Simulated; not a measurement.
# Band structure of 1T-GeBr₂ monolayer

1T-GeBr₂ monolayer, a = 4.002 Å in the plane. The plot shows bands calculated with the PBE functional (a plane-wave cutoff of 420 eV and 18 × 18 × 1 k-points). Zero is the top of the valence band.

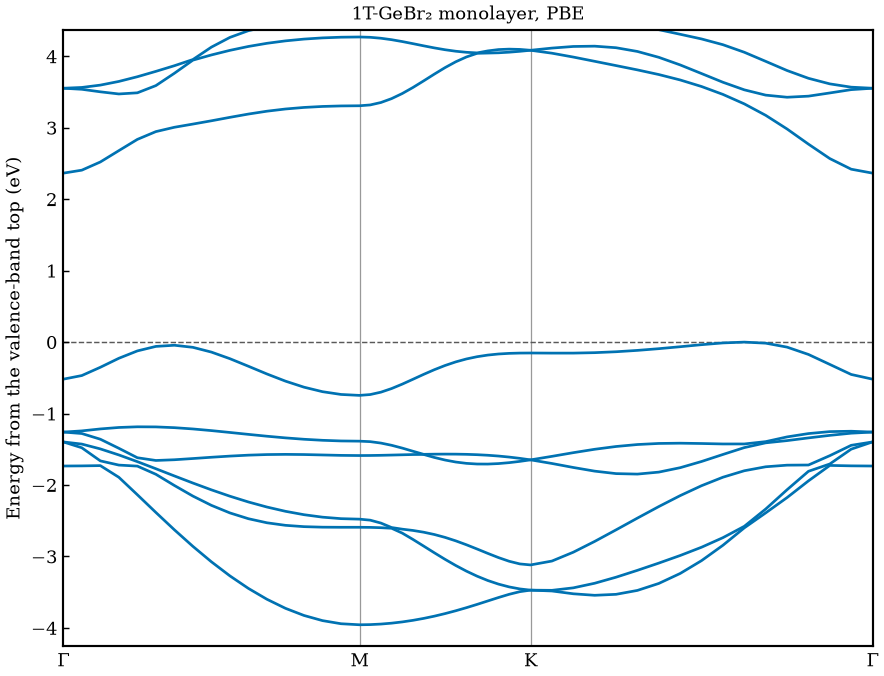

**Where on the path is the highest filled state?** Between Γ and K (about 38 % of the way from Γ).

**Where does the lowest empty state lie?** At Γ.

**Is the gap on this path direct, and how large is it?** Indirect, 2.36 eV; the smallest vertical gap is 2.87 eV.

Gaps from PBE tend to fall short of measured ones, often by a third or more. Spin–orbit coupling isn't included.

Measured cost: 14 s on 2 threads of Arm Neoverse V2, shared host (SCF, bands and DOS, PBE-D3(BJ), GeBr2, 3 atoms, k-mesh 18×18×1, cutoff 420 eV).
